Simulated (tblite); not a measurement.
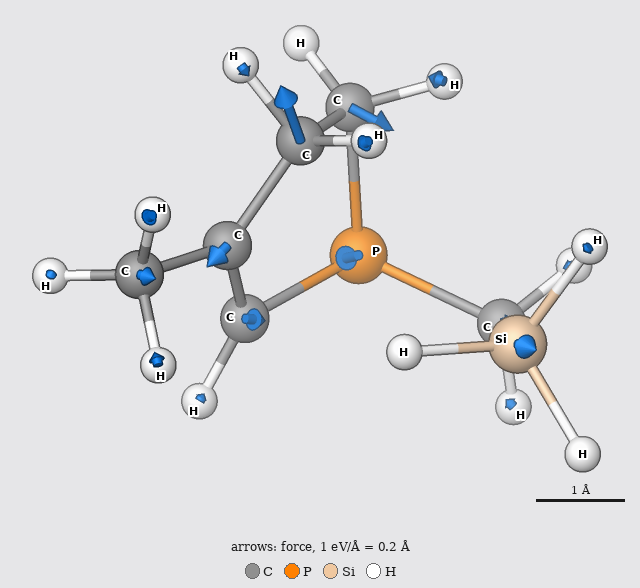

Starting geometry of C6H13PSi with the computed forces as blue arrows. Style: ball-and-stick. Shown at a tilt.

These are results of GFN2-xTB geometry optimisation, gas phase (tblite), not measurements. 

What follows when this structure is relaxed?

It isn't relaxed: the largest force vector, on a C atom, is 4.49 eV/Å. The final displacements have little in common with the starting forces (cosine between the two patterns 0.18). The largest move after the best rigid fit is that of an H atom, 0.92 Å. Largest moves by element: H 0.92 Å, Si 0.21 Å, C 0.16 Å, P 0.11 Å. Some distances before and after: C–C 1.475 → 1.531 Å, C–Si 1.850 → 1.903 Å, C–P 1.866 → 1.815 Å, C–H 1.142 → 1.093 Å. Bond angles that change, for instance: P–C–Si 110.7° → 121.4°, P–C–C 100.7° → 109.1°, C–P–C 108.6° → 100.4°. Among other motions, torsion angles change about C–C by about 50°, C–Si by about 30°. After 134 geometry steps the energy has fallen by 96.6 kJ/mol. Cost: 2 s on 1 thread of AMD EPYC 7R43 64-Core Processor (shared host).
